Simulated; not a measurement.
Nudged elastic band of AlHCl2F

System: AlHCl2F, multiplicity 2.
Method: UKS PBE-D4/def2-SVP.

It belongs to a series of runs on one base structure; here: band between the two ends. Figures and captions count atoms from 1; the log counts them from 0 in places.

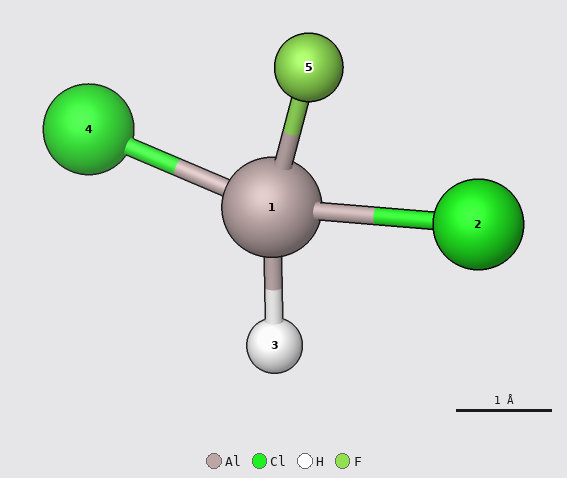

Figure 1. The structure as given in the input (ball-and-stick view, seen at a tilt; atoms are numbered from 1 in the order of the input). Sticks mark near contacts. Bond lengths as drawn: Al–Cl 2.18 to 2.40 Å, Al–F 1.74 Å and Al–H 1.58 Å.

## Input file
```yaml
crystal:
  periodic: [false, false, false]
  atoms:
    - { symbol: Al, position_ang: [-0.120731, 0.0, 0.749808] }
    - { symbol: Cl, position_ang: [1.577634, 0.0, 2.439626] }
    - { symbol: H, position_ang: [0.905467, 0.0, -0.452468] }
    - { symbol: Cl, position_ang: [-2.084949, 0.0, -0.192854] }
    - { symbol: F, position_ang: [-0.857621, 0.0, 2.320887] }
magnetization:
  spin_polarized: true
  initial_magnetization: 1
basis:
  gaussian: { orbitals: def2-SVP }
hamiltonian:
  xc: pbe
  dispersion: d4
neb:
  order_check: false
  images: 5
  f_tol: 0.05
  max_iterations: 60
  final_atoms:
    - { symbol: Al, position_ang: [-0.16375154, 0.01567595, 1.25951672] }
    - { symbol: Cl, position_ang: [1.53076578, -0.98712783, 1.98951061] }
    - { symbol: H, position_ang: [0.34129737, 0.74526018, -0.30102296] }
    - { symbol: Cl, position_ang: [-1.32070236, -0.87865447, -0.3224719] }
    - { symbol: F, position_ang: [-0.96780925, 1.10484617, 2.23946653] }
  initial_path:
    images:
      - { positions_ang: [[-0.120731, 0.0, 0.749808], [1.577634, 0.0, 2.439626], [0.905467, 0.0, -0.452468], [-2.084949, 0.0, -0.192854], [-0.857621, 0.0, 2.320887]] }
      - { positions_ang: [[-0.12052578, 0.0, 0.49757641], [1.11302515, 0.0, 2.44455733], [0.97868225, 0.0, -0.61716927], [-2.11443314, 0.0, -0.42084091], [-0.43694848, 0.0, 2.96087544]] }
      - { positions_ang: [[-0.12032056, 0.0, 0.24534483], [0.6484163, 0.0, 2.44948866], [1.0518975, 0.0, -0.78187055], [-2.14391728, 0.0, -0.64882782], [-0.01627596, 0.0, 3.60086388]] }
      - { positions_ang: [[-0.12011533, 0.0, -0.00688676], [0.18380744, 0.0, 2.45441999], [1.12511276, 0.0, -0.94657182], [-2.17340142, 0.0, -0.87681473], [0.40439656, 0.0, 4.24085232]] }
      - { positions_ang: [[-0.13466074, 0.00522532, 0.41524773], [0.63279356, -0.32904261, 2.2994502], [0.86384096, 0.24842006, -0.73138886], [-1.8891684, -0.29288482, -0.69203379], [-0.05300538, 0.36828206, 3.57372372]] }
      - { positions_ang: [[-0.14920614, 0.01045063, 0.83738223], [1.08177967, -0.65808522, 2.14448041], [0.60256917, 0.49684012, -0.51620591], [-1.60493538, -0.58576965, -0.50725285], [-0.51040731, 0.73656411, 2.90659512]] }
      - { positions_ang: [[-0.16375154, 0.01567595, 1.25951672], [1.53076578, -0.98712783, 1.98951061], [0.34129737, 0.74526018, -0.30102296], [-1.32070236, -0.87865447, -0.3224719], [-0.96780925, 1.10484617, 2.23946653]] }
```

Command:
```bash
dft run input.yaml --threads 2 --pin off --max-ram 3072MiB --backend cpu --events-out ev --progress --plain --runs-dir out
```

## Output
```
Engine: dft, aarch64-unknown-linux-gnu
Functional definition: PBE
  parameter kappa = 0.804
  parameter beta = 0.06672455060314922
  exchange = pbe_x(kappa = kappa, mu = beta*pi^2/3)
  correlation = pbe_c(beta = beta)
789 factors; their error is unknown
mean field evaluation 1: about -34344.9366 eV, gradient 2.8e1 eV
mean field evaluation 2: about -34314.7518 eV, gradient 9.3e1 eV
mean field evaluation 4: about -34347.2562 eV, gradient 1.3e1 eV
mean field evaluation 8: about -34348.4346 eV, gradient 2.6e0 eV
mean field evaluation 16: about -34348.4533 eV, gradient 6.2e-4 eV
mean field evaluation 32: about -34348.0636 eV, gradient 2.8e0 eV
mean field evaluation 64: about -34347.1940 eV, gradient 4.7e0 eV
mean field evaluation 96: about -34346.7239 eV, gradient 1.3e1 eV
mean field -34348.45332926 eV, -1262.2823776326 hartree, gradient 1.8e-5 eV, S^2 0.751356; 11 other end points of the search recorded, 0 dependent functions left out
the calculation of the forces begins
reference -34348.45336344 eV, -1262.2823788884 hartree; 29, 28 occupied and 44, 45 virtual orbitals, 789 factors
789 factors; their error is unknown
mean field evaluation 128: about -34349.8735 eV, gradient 5.2e0 eV
mean field -34350.01325901 eV, -1262.3397039935 hartree, gradient 3.1e-5 eV, S^2 0.752827; 2 other end points of the search recorded, 0 dependent functions left out
[... from here on the field's lines of each further geometry are left out, up to the last ...]
NEB iter   1: max|band force component| = 2.194e1 eV/Å  barrier→ = 7.8626 eV  barrier← = 9.4281 eV  Δτ_max = 0.2000 Å  (1067 SCF iters)
NEB iter   2: max|band force component| = 1.248e1 eV/Å  barrier→ = 4.8497 eV  barrier← = 6.4152 eV  Δτ_max = 0.2000 Å  (238 SCF iters)
NEB iter   3: max|band force component| = 5.664e0 eV/Å  barrier→ = 2.9049 eV  barrier← = 4.4705 eV  Δτ_max = 0.2000 Å  (186 SCF iters)
NEB iter   4: max|band force component| = 3.692e0 eV/Å  barrier→ = 2.1558 eV  barrier← = 3.7214 eV  Δτ_max = 0.2000 Å  (171 SCF iters)
NEB iter   5: max|band force component| = 1.998e0 eV/Å  barrier→ = 1.6900 eV  barrier← = 3.2556 eV  Δτ_max = 0.1998 Å  (178 SCF iters)
NEB iter   6: max|band force component| = 6.467e-1 eV/Å  barrier→ = 1.4075 eV  barrier← = 2.9730 eV  Δτ_max = 0.2000 Å  (177 SCF iters)
NEB iter   7: max|band force component| = 4.878e-1 eV/Å  barrier→ = 1.3657 eV  barrier← = 2.9312 eV  CI = image 3  Δτ_max = 0.2000 Å  (181 SCF iters)
NEB iter   8: max|band force component| = 4.415e-1 eV/Å  barrier→ = 1.3258 eV  barrier← = 2.8914 eV  CI = image 3  Δτ_max = 0.2000 Å  (175 SCF iters)
NEB iter   9: max|band force component| = 2.219e-1 eV/Å  barrier→ = 1.2844 eV  barrier← = 2.8500 eV  CI = image 3  Δτ_max = 0.2000 Å  (176 SCF iters)
NEB iter  10: max|band force component| = 3.444e-1 eV/Å  barrier→ = 1.2472 eV  barrier← = 2.8128 eV  CI = image 3  Δτ_max = 0.1012 Å  (186 SCF iters)
NEB iter  11: max|band force component| = 3.502e-1 eV/Å  barrier→ = 1.2297 eV  barrier← = 2.7953 eV  CI = image 3  Δτ_max = 0.0502 Å  (193 SCF iters)
NEB iter  12: max|band force component| = 6.850e-1 eV/Å  barrier→ = 1.2225 eV  barrier← = 2.7881 eV  CI = image 3  Δτ_max = 0.0251 Å  (212 SCF iters)
NEB iter  13: max|band force component| = 5.889e-1 eV/Å  barrier→ = 1.2180 eV  barrier← = 2.7836 eV  CI = image 3  Δτ_max = 0.0503 Å  (174 SCF iters)
NEB iter  14: max|band force component| = 6.298e-1 eV/Å  barrier→ = 1.2071 eV  barrier← = 2.7727 eV  CI = image 3  Δτ_max = 0.1011 Å  (173 SCF iters)
NEB iter  15: max|band force component| = 4.230e-1 eV/Å  barrier→ = 1.1807 eV  barrier← = 2.7463 eV  CI = image 3  Δτ_max = 0.2000 Å  (170 SCF iters)
NEB iter  16: max|band force component| = 6.285e-1 eV/Å  barrier→ = 1.0981 eV  barrier← = 2.6637 eV  CI = image 3  Δτ_max = 0.1004 Å  (185 SCF iters)
NEB iter  17: max|band force component| = 9.516e-1 eV/Å  barrier→ = 1.0379 eV  barrier← = 2.6035 eV  CI = image 3  Δτ_max = 0.0504 Å  (168 SCF iters)
NEB iter  18: max|band force component| = 1.156e0 eV/Å  barrier→ = 1.0195 eV  barrier← = 2.5851 eV  CI = image 3  Δτ_max = 0.0502 Å  (168 SCF iters)
NEB iter  19: max|band force component| = 1.295e0 eV/Å  barrier→ = 0.9491 eV  barrier← = 2.5146 eV  CI = image 3  Δτ_max = 0.1004 Å  (162 SCF iters)
NEB iter  20: max|band force component| = 1.414e0 eV/Å  barrier→ = 0.7747 eV  barrier← = 2.3403 eV  CI = image 3  Δτ_max = 0.2000 Å  (186 SCF iters)
NEB iter  21: max|band force component| = 1.393e0 eV/Å  barrier→ = 0.3302 eV  barrier← = 1.8958 eV  CI = image 3  Δτ_max = 0.2000 Å  (191 SCF iters)
NEB iter  22: max|band force component| = 1.530e0 eV/Å  barrier→ = -0.0035 eV  barrier← = 1.5621 eV  CI = image 3  Δτ_max = 0.0991 Å  (204 SCF iters)
NEB iter  23: max|band force component| = 1.334e0 eV/Å  barrier→ = -0.0731 eV  barrier← = 1.4925 eV  CI = image 1  Δτ_max = 0.2000 Å  (185 SCF iters)
NEB iter  24: max|band force component| = 6.044e-1 eV/Å  barrier→ = -0.0374 eV  barrier← = 1.5282 eV  CI = image 1  Δτ_max = 0.0996 Å  (203 SCF iters)
NEB iter  25: max|band force component| = 8.702e-1 eV/Å  barrier→ = -0.0242 eV  barrier← = 1.5414 eV  CI = image 1  Δτ_max = 0.0497 Å  (218 SCF iters)
NEB iter  26: max|band force component| = 6.518e-1 eV/Å  barrier→ = -0.0502 eV  barrier← = 1.5154 eV  CI = image 1  Δτ_max = 0.0976 Å  (242 SCF iters)
NEB iter  27: max|band force component| = 8.349e-1 eV/Å  barrier→ = -0.0153 eV  barrier← = 1.5503 eV  CI = image 1  Δτ_max = 0.0487 Å  (193 SCF iters)
NEB iter  28: max|band force component| = 2.561e-1 eV/Å  barrier→ = -0.0129 eV  barrier← = 1.5527 eV  CI = image 1  Δτ_max = 0.0484 Å  (182 SCF iters)
NEB iter  29: max|band force component| = 1.979e-1 eV/Å  barrier→ = -0.0177 eV  barrier← = 1.5479 eV  CI = image 1  Δτ_max = 0.0549 Å  (194 SCF iters)
NEB iter  30: max|band force component| = 3.037e-1 eV/Å  barrier→ = -0.0229 eV  barrier← = 1.5427 eV  CI = image 1  Δτ_max = 0.0273 Å  (187 SCF iters)
NEB iter  31: max|band force component| = 3.777e-1 eV/Å  barrier→ = -0.0273 eV  barrier← = 1.5383 eV  CI = image 1  Δτ_max = 0.0274 Å  (192 SCF iters)
NEB iter  32: max|band force component| = 6.302e-1 eV/Å  barrier→ = -0.0184 eV  barrier← = 1.5472 eV  CI = image 1  Δτ_max = 0.0549 Å  (205 SCF iters)
NEB iter  33: max|band force component| = 7.471e-1 eV/Å  barrier→ = -0.0056 eV  barrier← = 1.5599 eV  CI = image 1  Δτ_max = 0.1101 Å  (211 SCF iters)
NEB iter  34: max|band force component| = 5.406e-1 eV/Å  barrier→ = -0.0014 eV  barrier← = 1.5642 eV  CI = image 1  Δτ_max = 0.0544 Å  (182 SCF iters)
NEB iter  35: max|band force component| = 1.947e-1 eV/Å  barrier→ = -0.0004 eV  barrier← = 1.5652 eV  CI = image 1  Δτ_max = 0.0710 Å  (161 SCF iters)
NEB iter  36: max|band force component| = 1.787e-1 eV/Å  barrier→ = -0.0003 eV  barrier← = 1.5652 eV  CI = image 1  Δτ_max = 0.1092 Å  (167 SCF iters)
NEB iter  37: max|band force component| = 7.707e-2 eV/Å  barrier→ = -0.0002 eV  barrier← = 1.5654 eV  CI = image 1  Δτ_max = 0.1961 Å  (160 SCF iters)
NEB iter  38: max|band force component| = 1.003e-1 eV/Å  barrier→ = -0.0002 eV  barrier← = 1.5654 eV  CI = image 1  Δτ_max = 0.1480 Å  (166 SCF iters)
NEB iter  39: max|band force component| = 1.959e-1 eV/Å  barrier→ = -0.0001 eV  barrier← = 1.5655 eV  CI = image 1  Δτ_max = 0.0232 Å  (164 SCF iters)
NEB iter  40: max|band force component| = 1.466e-1 eV/Å  barrier→ = -0.0000 eV  barrier← = 1.5655 eV  CI = image 1  Δτ_max = 0.0198 Å  (140 SCF iters)
the calculation of the forces begins
reference -34349.94386239 eV, -1262.3371537145 hartree; 29, 28 occupied and 44, 45 virtual orbitals, 789 factors
789 factors; their error is unknown
mean field evaluation 2112: about -34348.4533 eV, gradient 6.4e-5 eV
mean field evaluation 2144: about -34347.7539 eV, gradient 3.8e0 eV
mean field -34348.45333554 eV, -1262.2823778631 hartree, gradient 5.9e-6 eV, S^2 0.751355; 7 other end points of the search recorded, 0 dependent functions left out
the calculation of the forces begins
reference -34348.45336971 eV, -1262.2823791190 hartree; 29, 28 occupied and 44, 45 virtual orbitals, 789 factors
NEB iter  41: max|band force component| = 4.163e-2 eV/Å  barrier→ = -0.0000 eV  barrier← = 1.5656 eV  CI = image 1  Δτ_max = 0.0000 Å  (691 SCF iters)
```

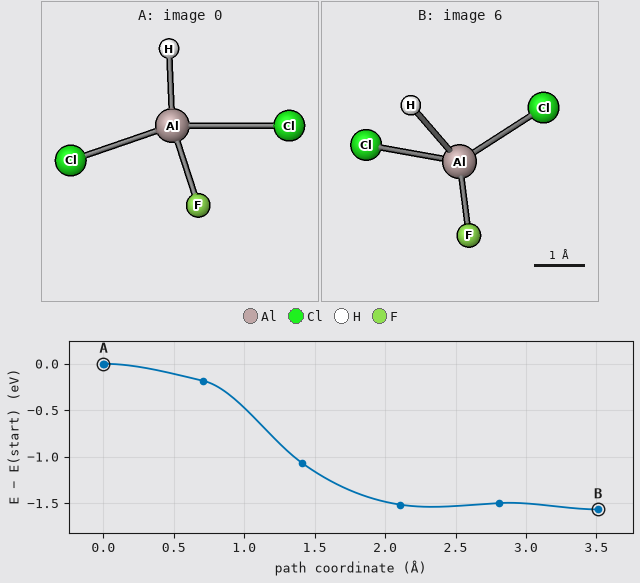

Figure 2. Images of the last band (counted from 0; ball-and-stick, seen at a tilt) above the energy along the path; the line is a cubic interpolation that uses the forces. No image lies above both ends; the end is 1.566 eV below the start. The path is 3.51 Å long. The band converged in 41 iterations.

```
Total energy: -34348.56637102 eV, -1262.2865318405 hartree
Atom 0 at    -0.127032    -0.004663     0.750179 Å, force     0.006619     0.003217     0.003245 eV/Å
Atom 1 at     1.621872     0.038546     2.386650 Å, force     0.000011    -0.002097    -0.001146 eV/Å
Atom 2 at     0.860773    -0.017187    -0.483690 Å, force    -0.001854     0.000045    -0.001224 eV/Å
Atom 3 at    -2.119459    -0.038332    -0.130743 Å, force    -0.000840    -0.002125     0.000471 eV/Å
Atom 4 at    -0.816353     0.021636     2.342603 Å, force    -0.003936     0.000961    -0.001346 eV/Å
Dipole moment:     0.203180    -0.000874    -0.089598 e Å
this run last wrote the band of iteration 41 to [file]
```

## The last band as extended XYZ (Å, eV, eV/Å)
```
5
Properties=species:S:1:pos:R:3:forces:R:3 image=0 energy=-34348.56632
Al   -0.1207    0.0000    0.7498    0.0065   0.0000  -0.0012
Cl    1.5776    0.0000    2.4396    0.0016   0.0000   0.0009
H     0.9055    0.0000   -0.4525   -0.0035   0.0000  -0.0015
Cl   -2.0849    0.0000   -0.1929    0.0014   0.0000   0.0020
F    -0.8576    0.0000    2.3209   -0.0060   0.0000  -0.0001
5
Properties=species:S:1:pos:R:3:forces:R:3 image=1 energy=-34348.56634
Al   -0.1270   -0.0047    0.7502    0.0066   0.0032   0.0032
Cl    1.6219    0.0385    2.3866    0.0000  -0.0021  -0.0011
H     0.8608   -0.0172   -0.4837   -0.0019   0.0000  -0.0012
Cl   -2.1195   -0.0383   -0.1307   -0.0008  -0.0021   0.0005
F    -0.8164    0.0216    2.3426   -0.0039   0.0010  -0.0013
5
Properties=species:S:1:pos:R:3:forces:R:3 image=2 energy=-34348.74749
Al   -0.1324    0.0253    0.7571    0.0059   0.0144  -0.0004
Cl    1.6617   -0.3044    2.2469   -0.0328  -0.2491  -0.0136
H     0.7329    0.3417   -0.5272   -0.0182   0.1807   0.0127
Cl   -2.1338   -0.4164    0.0287    0.0364  -0.2200   0.0167
F    -0.7088    0.3537    2.3595    0.0087   0.2739  -0.0155
5
Properties=species:S:1:pos:R:3:forces:R:3 image=3 energy=-34349.62928
Al   -0.2003    0.0355    1.0703   -0.1354  -0.0049   0.5363
Cl    1.4009   -1.2171    1.8070   -0.0132  -0.2929  -0.6401
H     0.7378    0.0619   -0.4279   -0.0453   0.0678   0.2063
Cl   -1.9919    0.2829   -0.0784    0.2730  -0.3411  -0.2933
F    -0.5267    0.8368    2.4940   -0.0791   0.5711   0.1908
5
Properties=species:S:1:pos:R:3:forces:R:3 image=4 energy=-34350.08087
Al   -0.2782    0.0632    1.1913   -0.0286   0.0189   0.0477
Cl    1.2912   -1.2798    1.7257   -0.0445  -0.1028  -0.0874
H     0.8428    0.2930   -0.1959    0.0089   0.0920   0.0662
Cl   -1.8195   -0.2790   -0.2197    0.0302  -0.1212  -0.0127
F    -0.6165    1.2026    2.3636    0.0340   0.1132  -0.0138
5
Properties=species:S:1:pos:R:3:forces:R:3 image=5 energy=-34350.06328
Al   -0.2982   -0.0363    1.1555   -0.0181  -0.0131   0.0415
Cl    1.3576   -1.2312    1.7376    0.0538   0.1079  -0.0006
H     0.7896    0.9279    0.0598    0.0774  -0.1224  -0.0652
Cl   -1.6412   -0.8889   -0.2243   -0.0543   0.0580  -0.0559
F    -0.7879    1.2284    2.1364   -0.0587  -0.0304   0.0803
5
Properties=species:S:1:pos:R:3:forces:R:3 image=6 energy=-34350.13190
Al   -0.1638    0.0157    1.2595    0.0011   0.0056   0.0172
Cl    1.5308   -0.9871    1.9895    0.0116  -0.0017   0.0057
H     0.3413    0.7453   -0.3010   -0.0088  -0.0021   0.0074
Cl   -1.3207   -0.8787   -0.3225   -0.0111  -0.0066  -0.0254
F    -0.9678    1.1048    2.2395    0.0073   0.0047  -0.0050
```

## Summary

| quantity | value |
| --- | --- |
| outcome | converged |
| highest image above the start | 0.000 eV |
| highest image above the end | 1.566 eV |
| hardware | 2 threads of Arm Neoverse V2, 24 GiB of memory available, shared host |
| wall time | 5.9 min (CPU time 11 min) |
| peak memory | 0.17 GiB |

## Notes

Whether the highest image is a saddle point, and of what order, was not checked.
